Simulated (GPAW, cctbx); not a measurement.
# CdS: does the functional change the density? PBE, LDA, revPBE and r²SCAN

CdS in the hexagonal space group P6₃mc; a = 4.193 Å and c = 6.806 Å. The same cell was run with PBE, LDA, revPBE and r²SCAN in GPAW, and the bars show how far three structure factors of the conventional cell lie from those by PBE. The cell and the atoms were relaxed with PBE first. Core electrons are frozen as in free atoms, for r²SCAN as in those by PBE.

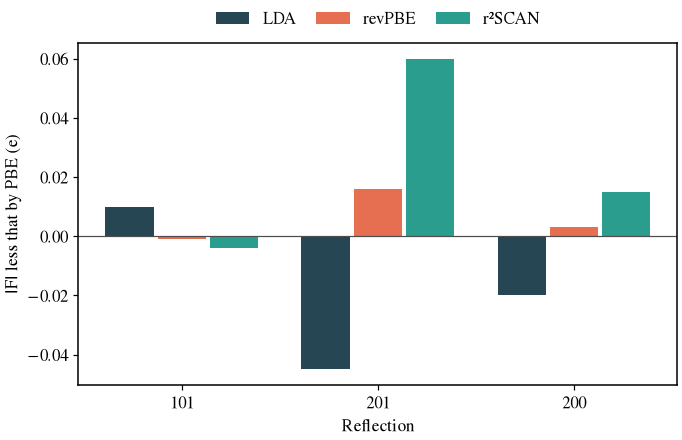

| functional | F(101) (e) | F(201) (e) | F(200) (e) |
| --- | --- | --- | --- |
| PBE | 58.293 | 48.887 | 43.819 |
| LDA | 58.303 | 48.842 | 43.799 |
| revPBE | 58.292 | 48.903 | 43.822 |
| r²SCAN | 58.289 | 48.947 | 43.834 |

The largest difference is 0.060 e, by r²SCAN on 201. For comparison, bonding itself changes |F| of 201 by 0.186 e with PBE, so the functional matters on that scale.

Values given without a source come from calculations.

Wall times of the underlying runs (CdS), on shared hosts:

| program | run | level | atoms | k-mesh | cutoff | hardware | runs | wall time |
| --- | --- | --- | --- | --- | --- | --- | --- | --- |
| GPAW | SCF and density | PBE | 4 | 5×5×3 | 450 eV | 4 MPI ranks of Arm Neoverse V1 | 1 | 7.1 s |
| cctbx | structure factors | – | – | – | – | 1 thread of Arm Neoverse V1 | 2 | 0.23 to 0.25 s each |
| GPAW | SCF and density | LDA | 4 | 5×5×3 | 450 eV | 4 MPI ranks of Arm Neoverse V1 | 1 | 6.6 s |
| GPAW | SCF and density | revPBE | 4 | 5×5×3 | 450 eV | 4 MPI ranks of Arm Neoverse V1 | 1 | 7.2 s |
| GPAW | SCF and density | r2SCAN | 4 | 5×5×3 | 450 eV | 4 MPI ranks of Arm Neoverse V1 | 1 | 18 s |

Each time is that of one step. Some steps read the files of earlier runs, which need not all be listed here.
